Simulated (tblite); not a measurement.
**Geometry relaxation of C$_{6}$H$_{13}$NOSi**

System: C$_{6}$H$_{13}$NOSi.
Method: GFN2-xTB geometry optimisation, gas phase (tblite 0.8.0).

It belongs to a series of runs on one base structure; here: H on C replaced by CH2NH2.

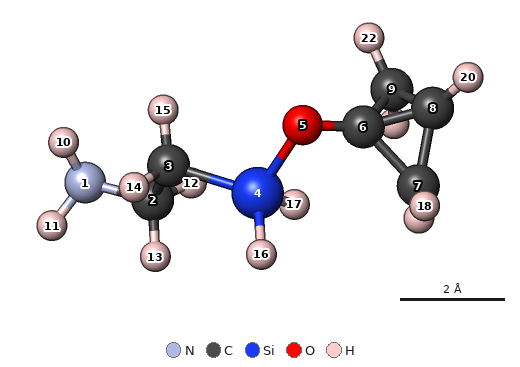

Figure 1. The input geometry (ball-and-stick view, seen at a tilt; atoms are numbered from 1 in the order of the input).

## Summary

- outcome: converged
- total energy: −766.1032 eV
- hardware: 1 CPU thread, shared host
- wall time: 1.3 s
- peak memory: 0.18 GiB

## Input
```
{"job": {"kind": "relax", "xc": "GFN2-xTB", "basis": "xTB"}, "charge": 0, "multiplicity": 1}
N     -3.948900    -0.086300     0.370200
C     -2.637400     0.167300    -0.127400
C     -1.770000    -1.096400    -0.110500
Si    -0.115700    -0.583200    -0.779800
O      1.169700    -1.392900     0.086500
C      2.093200    -0.557200     0.243900
C      2.917700     0.228900    -0.827000
C      3.382500    -0.158200     0.580300
C      2.278300     0.430900     1.446200
H     -4.011200    -1.018000     0.834900
H     -4.696900     0.029700    -0.363500
H     -2.157900     0.958300     0.488100
H     -2.747600     0.561500    -1.153900
H     -2.186300    -1.833200    -0.821500
H     -1.705600    -1.521400     0.885300
H      0.032400    -0.747700    -2.194300
H      0.058100     0.836000    -0.434000
H      3.320400    -0.412800    -1.612300
H      2.511300     1.223600    -1.011300
H      4.303400    -0.576700     0.890100
H      1.893700     1.449300     1.226500
H      2.006400    -0.068600     2.382900
```

The first line tells a small driver script what to run in tblite; the rest is the geometry in Å.

Command:
```bash
OMP_NUM_THREADS=1 python <driver script> task.json out
```

## Log
```
step      E/eV     max force
  0    -764.33699    5.601
  1    -764.88042    3.697
  2    -765.07731    1.698
  3    -765.16289    0.657
  4    -765.20161    0.566
  5    -765.23646    0.430
  6    -765.25869    0.407
  7    -765.28712    0.427
  8    -765.31323    0.549
  9    -765.34586    0.479
 10    -765.37700    0.482
 11    -765.40723    0.479
 12    -765.43453    0.425
 13    -765.46052    0.431
 14    -765.48925    0.349
 15    -765.52285    0.369
 16    -765.55755    0.376
 17    -765.58984    0.468
 18    -765.62042    0.436
 19    -765.64947    0.431
 20    -765.67713    0.449
 21    -765.70449    0.410
 22    -765.73209    0.464
 23    -765.76079    0.425
 24    -765.78595    0.297
 25    -765.80107    0.270
 26    -765.80002    0.414
 27    -765.81628    0.237
 28    -765.82246    0.188
 29    -765.83644    0.245
 30    -765.84319    0.178
 31    -765.85169    0.221
 32    -765.86046    0.205
 33    -765.86871    0.193
 34    -765.87715    0.222
 35    -765.88633    0.229
 36    -765.89435    0.226
 37    -765.90051    0.183
 38    -765.90703    0.217
 39    -765.91440    0.254
 40    -765.92157    0.204
 41    -765.92712    0.156
 42    -765.93182    0.154
 43    -765.93671    0.151
 44    -765.94301    0.182
 45    -765.94682    0.122
 46    -765.94896    0.093
 47    -765.95081    0.093
 48    -765.95312    0.117
 49    -765.95600    0.169
 50    -765.95929    0.165
 51    -765.96277    0.155
 52    -765.96686    0.190
 53    -765.97166    0.173
 54    -765.97685    0.198
 55    -765.98069    0.147
 56    -765.98356    0.117
 57    -765.98598    0.135
 58    -765.98963    0.149
 59    -765.99303    0.171
 60    -765.99739    0.139
 61    -766.00179    0.163
 62    -766.00709    0.151
 63    -766.01275    0.170
 64    -766.01804    0.172
 65    -766.01999    0.205
 66    -766.02367    0.127
 67    -766.02558    0.104
 68    -766.02849    0.113
 69    -766.03020    0.106
 70    -766.03177    0.081
 71    -766.03289    0.075
 72    -766.03392    0.064
 73    -766.03479    0.065
 74    -766.03544    0.075
 75    -766.03598    0.071
 76    -766.03663    0.066
 77    -766.03748    0.066
 78    -766.03824    0.055
 79    -766.03876    0.061
 80    -766.03912    0.057
 81    -766.03950    0.045
 82    -766.03993    0.060
 83    -766.04034    0.071
 84    -766.04071    0.065
 85    -766.04107    0.049
 86    -766.04143    0.042
 87    -766.04177    0.043
 88    -766.04208    0.039
 89    -766.04234    0.038
 90    -766.04266    0.041
 91    -766.04299    0.042
 92    -766.04332    0.040
 93    -766.04365    0.043
 94    -766.04406    0.042
 95    -766.04460    0.067
 96    -766.04523    0.082
 97    -766.04590    0.072
 98    -766.04660    0.066
 99    -766.04747    0.085
100    -766.04835    0.081
101    -766.04953    0.104
102    -766.05079    0.083
103    -766.05304    0.075
104    -766.05389    0.082
105    -766.05604    0.106
106    -766.05770    0.121
107    -766.05985    0.099
108    -766.06246    0.117
109    -766.06539    0.105
110    -766.06727    0.233
111    -766.06803    0.178
112    -766.07210    0.100
113    -766.07402    0.099
114    -766.07845    0.107
115    -766.07996    0.098
116    -766.08471    0.099
117    -766.08632    0.135
118    -766.08821    0.134
119    -766.09014    0.119
120    -766.09331    0.119
121    -766.09490    0.110
122    -766.09618    0.082
123    -766.09685    0.049
124    -766.09718    0.035
125    -766.09750    0.034
126    -766.09789    0.038
127    -766.09812    0.035
128    -766.09832    0.030
129    -766.09853    0.035
130    -766.09874    0.031
131    -766.09894    0.036
132    -766.09915    0.032
133    -766.09937    0.039
134    -766.09960    0.041
135    -766.09983    0.044
136    -766.10008    0.031
137    -766.10031    0.031
138    -766.10057    0.035
139    -766.10083    0.041
140    -766.10107    0.035
141    -766.10126    0.033
142    -766.10143    0.029
143    -766.10156    0.025
144    -766.10168    0.025
145    -766.10176    0.019
146    -766.10184    0.018
147    -766.10190    0.020
148    -766.10197    0.019
149    -766.10205    0.018
150    -766.10213    0.017
151    -766.10220    0.018
152    -766.10224    0.016
153    -766.10228    0.017
154    -766.10232    0.014
155    -766.10235    0.012
156    -766.10238    0.012
157    -766.10241    0.011
158    -766.10243    0.014
159    -766.10247    0.015
160    -766.10249    0.015
161    -766.10251    0.013
162    -766.10254    0.012
163    -766.10256    0.012
164    -766.10260    0.014
165    -766.10264    0.014
166    -766.10268    0.017
167    -766.10272    0.015
168    -766.10276    0.012
169    -766.10281    0.015
170    -766.10287    0.019
171    -766.10294    0.020
172    -766.10301    0.019
173    -766.10306    0.016
174    -766.10310    0.010
175    -766.10313    0.010
176    -766.10316    0.012
177    -766.10319    0.012
178    -766.10322    0.011
179    -766.10324    0.009
```

## Trajectory as extended XYZ (Å, eV, eV/Å), 5 of the 180 frames kept, from step=0 to step=179
```
22
Properties=species:S:1:pos:R:3:forces:R:3 step=0 energy=-764.33699
N    -3.9489   -0.0863    0.3702   -2.0880  -0.5650   0.1510
C    -2.6374    0.1673   -0.1274    0.2380   0.0370  -0.3060
C    -1.7700   -1.0964   -0.1105   -0.1470  -0.0580  -0.8140
Si   -0.1157   -0.5832   -0.7798    1.2910  -0.3440   1.1740
O     1.1697   -1.3929    0.0865   -4.6140  -2.7490  -1.5880
C     2.0932   -0.5572    0.2439    1.9720   3.5580   0.0410
C     2.9177    0.2289   -0.8270   -0.9190  -0.5290   2.0190
C     3.3825   -0.1582    0.5803    1.7840   0.7010   0.6450
C     2.2783    0.4309    1.4462   -0.6790  -0.2190  -2.0680
H    -4.0112   -1.0180    0.8349   -0.1180   1.0570  -0.6750
H    -4.6969    0.0297   -0.3635    1.0790  -0.5220   1.1450
H    -2.1579    0.9583    0.4881   -0.1980  -0.3250  -0.1690
H    -2.7476    0.5615   -1.1539    0.4740  -0.0970   0.2710
H    -2.1863   -1.8332   -0.8215   -0.1070   0.1750   0.6010
H    -1.7056   -1.5214    0.8853   -0.2160  -0.0330   0.0300
H     0.0324   -0.7477   -2.1943    0.2000  -0.1820  -0.5660
H     0.0581    0.8360   -0.4340   -0.0490  -0.0780  -0.1350
H     3.3204   -0.4128   -1.6123   -0.3080   0.6350   0.0900
H     2.5113    1.2236   -1.0113    0.7930  -0.2330  -0.2870
H     4.3034   -0.5767    0.8901    0.6020  -0.1970   0.1360
H     1.8937    1.4493    1.2265    0.6250  -0.6510   0.6810
H     2.0064   -0.0686    2.3829    0.3850   0.6200  -0.3760
22
Properties=species:S:1:pos:R:3:forces:R:3 step=45 energy=-765.94682
N    -4.2546   -0.3075    0.2917    0.0260   0.0440   0.0460
C    -2.9166    0.1498   -0.0368    0.0870  -0.0400  -0.0500
C    -1.8986   -0.9847   -0.2427    0.0170  -0.0460  -0.0310
Si   -0.2772   -0.4549   -1.0886   -0.1160   0.0390  -0.0030
O     0.8723   -0.6462    0.0489   -0.0580   0.0050   0.0230
C     2.0586   -0.0284    0.2463   -0.0240  -0.0110  -0.0060
C     3.2051    0.3068   -0.6503    0.0010   0.0010   0.0020
C     3.4257   -0.4179    0.6502    0.1060  -0.0020   0.0530
C     2.6299    0.5255    1.5123   -0.0300   0.0280  -0.0010
H    -4.2543   -0.7645    1.1960   -0.0100  -0.0710   0.0660
H    -4.5595   -0.9912   -0.3951   -0.0320   0.0440   0.0070
H    -2.5783    0.8119    0.7643   -0.0360   0.0040  -0.0440
H    -3.0030    0.7400   -0.9527    0.0270  -0.0080  -0.0240
H    -2.3846   -1.7373   -0.8697    0.0570  -0.0130  -0.0210
H    -1.6998   -1.4652    0.7191   -0.0010   0.0230  -0.0360
H     0.0312   -1.3018   -2.2500    0.0280   0.0200   0.0590
H    -0.3616    0.9404   -1.5311    0.0360  -0.0120  -0.0070
H     3.3142   -0.2761   -1.5566   -0.0650   0.0180  -0.0230
H     3.5299    1.3364   -0.7557   -0.0130   0.0260   0.0410
H     3.9800   -1.2975    0.8908   -0.0520  -0.0560  -0.0210
H     2.9004    1.5752    1.5749    0.0400  -0.0420  -0.0460
H     2.2305    0.1201    2.4339    0.0100   0.0490   0.0160
22
Properties=species:S:1:pos:R:3:forces:R:3 step=90 energy=-766.04266
N    -4.1794   -0.3915    0.4244    0.0260  -0.0150  -0.0060
C    -2.9202    0.0985   -0.1104   -0.0110   0.0070   0.0030
C    -1.8762   -0.9916   -0.3827   -0.0150   0.0200   0.0050
Si   -0.2375   -0.3406   -1.0787    0.0090  -0.0370   0.0140
O     0.6534   -0.0272    0.2468    0.0070  -0.0190  -0.0030
C     1.9696    0.2587    0.3631   -0.0120  -0.0050   0.0050
C     3.0878    0.3174   -0.6230   -0.0120   0.0230  -0.0090
C     3.2034   -0.5377    0.6084   -0.0280   0.0280   0.0090
C     2.7816    0.5270    1.5854   -0.0080   0.0270   0.0090
H    -4.0232   -0.8591    1.3125    0.0060   0.0130  -0.0090
H    -4.5818   -1.0756   -0.2094   -0.0070   0.0130  -0.0020
H    -2.5264    0.8272    0.6019    0.0170  -0.0110   0.0000
H    -3.1467    0.6239   -1.0421    0.0050   0.0060   0.0100
H    -2.3038   -1.6947   -1.1008    0.0110  -0.0050  -0.0010
H    -1.7063   -1.5501    0.5411    0.0200   0.0060  -0.0020
H     0.4112   -1.3552   -1.9203   -0.0170  -0.0140   0.0030
H    -0.4083    0.8810   -1.8687    0.0050   0.0010  -0.0220
H     2.9356   -0.1843   -1.5696   -0.0150  -0.0040  -0.0150
H     3.6872    1.2192   -0.6981   -0.0010   0.0080   0.0090
H     3.4414   -1.5688    0.7413    0.0030  -0.0160  -0.0050
H     3.3548    1.4469    1.6417    0.0200   0.0000   0.0140
H     2.3735    0.2096    2.5362   -0.0040  -0.0240  -0.0070
22
Properties=species:S:1:pos:R:3:forces:R:3 step=134 energy=-766.09960
N    -3.9900   -0.0270    0.4540    0.0000  -0.0060   0.0000
C    -2.6330    0.1467   -0.0335   -0.0270   0.0100  -0.0020
C    -1.8995   -1.1541   -0.3839   -0.0110   0.0070   0.0010
Si   -0.1546   -0.8658   -1.0537   -0.0050  -0.0160   0.0270
O     0.5280   -0.0149    0.1526    0.0140   0.0010   0.0160
C     1.8081    0.3577    0.3469    0.0050   0.0210   0.0120
C     2.8906    0.7619   -0.5980   -0.0140   0.0080  -0.0010
C     3.1193   -0.3506    0.3857    0.0030   0.0070  -0.0180
C     2.6189    0.3830    1.5993    0.0010   0.0000  -0.0170
H    -3.9938   -0.5981    1.2936    0.0180  -0.0010  -0.0100
H    -4.5514   -0.5064   -0.2433    0.0040  -0.0050   0.0110
H    -2.0723    0.6860    0.7338   -0.0170  -0.0190  -0.0040
H    -2.6906    0.7840   -0.9198    0.0100   0.0050  -0.0050
H    -2.4749   -1.6973   -1.1355   -0.0140   0.0000  -0.0140
H    -1.8673   -1.7914    0.5033   -0.0080   0.0070   0.0000
H     0.5627   -2.1240   -1.2919   -0.0040  -0.0040   0.0020
H    -0.1667   -0.0897   -2.2975    0.0200   0.0090  -0.0040
H     2.7552    0.4899   -1.6376    0.0060   0.0010   0.0000
H     3.4001    1.7084   -0.4508   -0.0040   0.0070  -0.0070
H     3.4323   -1.3603    0.2479    0.0240  -0.0330   0.0040
H     3.1031    1.3076    1.8963    0.0090  -0.0030   0.0000
H     2.2652   -0.2124    2.4311   -0.0110   0.0020   0.0070
22
Properties=species:S:1:pos:R:3:forces:R:3 step=179 energy=-766.10324
N    -4.0011   -0.0104    0.4342   -0.0060   0.0010  -0.0060
C    -2.6417    0.1579   -0.0480   -0.0020  -0.0010   0.0010
C    -1.9208   -1.1494   -0.3989    0.0030  -0.0020   0.0010
Si   -0.1471   -0.9032   -1.0074    0.0080   0.0040   0.0020
O     0.5384   -0.0801    0.2177   -0.0030   0.0040  -0.0020
C     1.8127    0.3313    0.3753    0.0010   0.0010   0.0010
C     2.8483    0.7827   -0.6003    0.0000  -0.0030   0.0010
C     3.1486   -0.3297    0.3645    0.0000  -0.0050  -0.0010
C     2.6629    0.3771    1.6003    0.0000  -0.0030  -0.0020
H    -4.0059   -0.5825    1.2731    0.0070   0.0040  -0.0030
H    -4.5612   -0.4908   -0.2634   -0.0010   0.0010  -0.0020
H    -2.0821    0.6870    0.7264    0.0000  -0.0060   0.0060
H    -2.6863    0.8007   -0.9310   -0.0030  -0.0010  -0.0020
H    -2.4822   -1.6670   -1.1796    0.0000   0.0000   0.0050
H    -1.9338   -1.8022    0.4775    0.0010   0.0030  -0.0010
H     0.5359   -2.1835   -1.2324   -0.0020   0.0050   0.0020
H    -0.0961   -0.1218   -2.2481    0.0000  -0.0040   0.0040
H     2.6917    0.5139   -1.6378   -0.0010   0.0040   0.0030
H     3.3268    1.7466   -0.4609   -0.0010   0.0020  -0.0030
H     3.5009   -1.3250    0.2096    0.0000  -0.0010   0.0010
H     3.1262    1.3151    1.8889   -0.0020   0.0030  -0.0030
H     2.3554   -0.2337    2.4395    0.0010  -0.0050  -0.0030
```

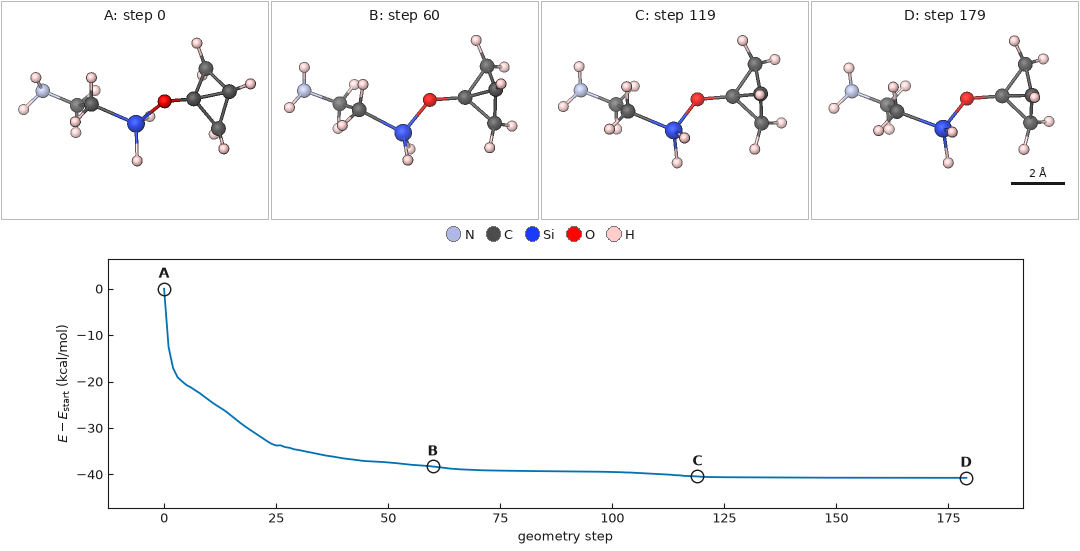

Figure 2. Frames of the relaxation (ball-and-stick view, seen at a tilt) above the curves, on which the letters mark them (steps are counted from 0).

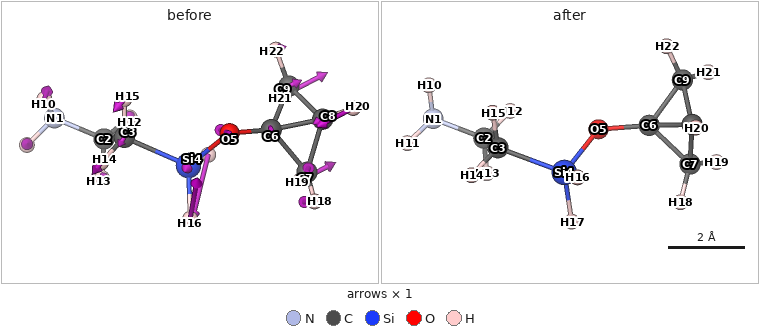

Figure 3. Before (left) and after (right) the relaxation, at one scale (ball-and-stick view, seen at a tilt). The pink arrows give the displacements, at true length. The largest move after the best rigid fit is that of H17, 2.10 Å. Largest moves by element: H 2.10 Å, O 1.47 Å, C 0.96 Å, Si 0.41 Å, N 0.12 Å. Distances before and after: Si4–O5 1.749 → 1.627 Å, C6–C8 1.391 → 1.491 Å, O5–C6 1.255 → 1.348 Å, C6–C9 1.567 → 1.492 Å. Among the angles that change: Si4–O5–C6 107.1° → 129.8°, O5–C6–C8 154.6° → 135.3°, H18–C7–H19 123.5° → 114.0°. After 179 geometry steps the energy has fallen by 40.7 kcal/mol. The largest force component goes from 4.6 to 0.008 eV/Å. (Atoms are counted from 1 in the order of the input.)

Hardware used: one thread of Arm Neoverse V2. The machine was shared with other jobs.
